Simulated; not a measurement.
**C2H4Br2 (SMILES BrCCBr): LC-wPBE-D3(BJ)/ANO-RCC-VTZP (sfX2C, accuracy low, damping of r2scan)**

What is the vertical ionisation energy of C2H4Br2 at LC-wPBE-D3(BJ)/ANO-RCC-VTZP (sfX2C, accuracy low, damping of r2scan)? 

The calculation is run with an electronic-structure code.

3 further runs of the same task are left out: 1 that didn't finish, 2 set aside as unsound or not needed.

### 1 Starting point

C2H4Br2 has 8 atoms, charge 0, and is taken as a singlet. As SMILES, `BrCCBr`. Geometry: relaxed at PBE0-D4/def2-TZVP. This is a higher conformer, about 8 kJ/mol above the lowest found by a separate search.

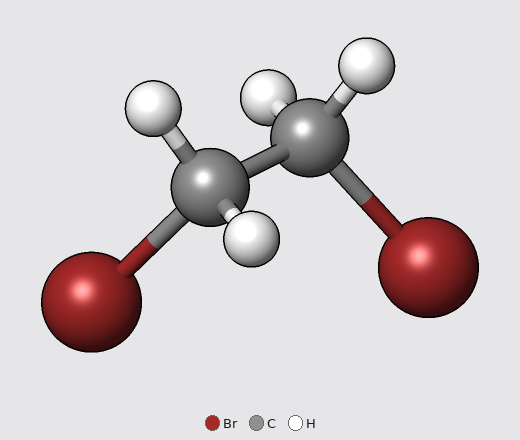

Viewed from a chosen angle; bromine red, carbon grey, hydrogen white.

### 2 The energy at LC-wPBE-D3(BJ)/ANO-RCC-VTZP (sfX2C, accuracy low, damping of r2scan)

Input file run.yaml:

```yaml
crystal:
  periodic: [false, false, false]
  atoms:
    - symbol: Br
      position_ang: [-2.136900, 0.202700, -0.670800]
    - symbol: C
      position_ang: [-0.454500, 0.602500, 0.204400]
    - symbol: C
      position_ang: [0.638500, -0.358800, -0.161400]
    - symbol: Br
      position_ang: [0.347400, -2.139200, 0.546800]
    - symbol: H
      position_ang: [-0.182100, 1.607400, -0.119900]
    - symbol: H
      position_ang: [-0.654000, 0.606100, 1.273700]
    - symbol: H
      position_ang: [0.743700, -0.466600, -1.238600]
    - symbol: H
      position_ang: [1.582700, -0.019600, 0.265800]
basis:
  gaussian:
    orbitals: ANO-RCC-VTZP.json
hamiltonian:
  xc: {name: LC-wPBE}
  dispersion: {method: d3bj, functional: r2scan}
accuracy: low
```

The basis set ANO-RCC-VTZP is read from a file made from the Basis Set Exchange's data (not shown).

Command:

```console
$ dft run run.yaml --threads 1 --pin off --max-ram 2610MiB --events-out events.jsonl --progress --plain --runs-dir runs
```

The program printed:

```text
Warning: the engine holds no damping parameters fitted to this dispersion correction and functional, so the run takes those fitted to r2scan beside the three-body term, which d3bj leaves out (hamiltonian.dispersion, under Limitations)
Warning: RAYON_NUM_THREADS=1 ignored (pool sized by the plan → 1); use --threads N
Functional definition: LC-wPBE
  name "LC-wPBE"
  parameter omega = 0.4/bohr
  exchange = pbe_x_sr(omega) + exact_x_lr(omega)
  correlation = pbe_c
1490 factors; their error is unknown
480 factors; integrals over basis functions are off by at most 3.7e-5 eV
mean field evaluation 1: about -143963.3689 eV, gradient 2.4e1 eV
mean field evaluation 2: about -143964.0668 eV, gradient 1.6e1 eV
mean field evaluation 4: about -143964.6481 eV, gradient 7.0e-1 eV
mean field evaluation 8: about -143964.5828 eV, gradient 1.7e-1 eV
mean field evaluation 16: about -143964.5828 eV, gradient 5.7e-5 eV
mean field -143964.58281434 eV, -5290.6008357280 hartree, gradient 5.7e-5 eV, S^2 0.000000; 0 other end points of the search recorded, 0 dependent functions left out
reference -143964.58281435 eV, -5290.6008357283 hartree; 43, 43 occupied and 159, 159 virtual orbitals, 1490 factors
Total energy: -143964.63762687 eV, -5290.6028500511 hartree
Relativity: scalar
```

It took 26 s on 1 thread of Arm Neoverse V1, shared host; peak memory 0.55 GiB.

### 3 The doublet cation, same level

Edit run.yaml of step 2 so:

```diff
@@ -22,2 +22,6 @@
     orbitals: ANO-RCC-VTZP.json
+total_charge: 1
+magnetization:
+  spin_polarized: true
+  initial_magnetization: 1
 hamiltonian:
```

The basis set ANO-RCC-VTZP is read from a file made from the Basis Set Exchange's data (not shown).

Command:

```console
$ dft run run.yaml --threads 1 --pin off --max-ram 2610MiB --events-out events.jsonl --progress --plain --runs-dir runs
```

The program printed (excerpt; [...] marks lines left out):

```text
Warning: the engine holds no damping parameters fitted to this dispersion correction and functional, so the run takes those fitted to r2scan beside the three-body term, which d3bj leaves out (hamiltonian.dispersion, under Limitations)
Warning: RAYON_NUM_THREADS=1 ignored (pool sized by the plan → 1); use --threads N
Functional definition: LC-wPBE
  name "LC-wPBE"
[...]
1490 factors; their error is unknown
480 factors; integrals over basis functions are off by at most 3.7e-5 eV
[...]
mean field -143954.06386285 eV, -5290.2142713907 hartree, gradient 8.4e-6 eV, S^2 0.755723; 6 other end points of the search recorded, 0 dependent functions left out
reference -143954.06386286 eV, -5290.2142713910 hartree; 43, 42 occupied and 159, 160 virtual orbitals, 1490 factors
Total energy: -143954.11867538 eV, -5290.2162857139 hartree
Relativity: scalar
```

Wall time 3.1 min (1 thread of Arm Neoverse V1, shared host); peak memory 1.1 GiB.

### 4 What came out

Level: LC-wPBE-D3(BJ)/ANO-RCC-VTZP (sfX2C, accuracy low, damping of r2scan).

| quantity | value |
| --- | --- |
| singlet C2H4Br2: total energy | -5290.60285 Eh |
| singlet C2H4Br2: dispersion energy | -5.29 kJ/mol |
| doublet cation: total energy | -5290.21629 Eh |
| doublet cation: dispersion energy | -5.29 kJ/mol |
| doublet cation: ⟨S²⟩ | 0.756 |
| vertical ionisation energy (to the doublet cation) | 10.519 eV |

What this shows: The vertical ionisation energy comes to 10.52 eV (243 kcal/mol). The accuracy setting (singlet C2H4Br2) is loose, so the last digits carry no meaning. The accuracy setting (doublet cation) is loose, so the last digits carry no meaning.
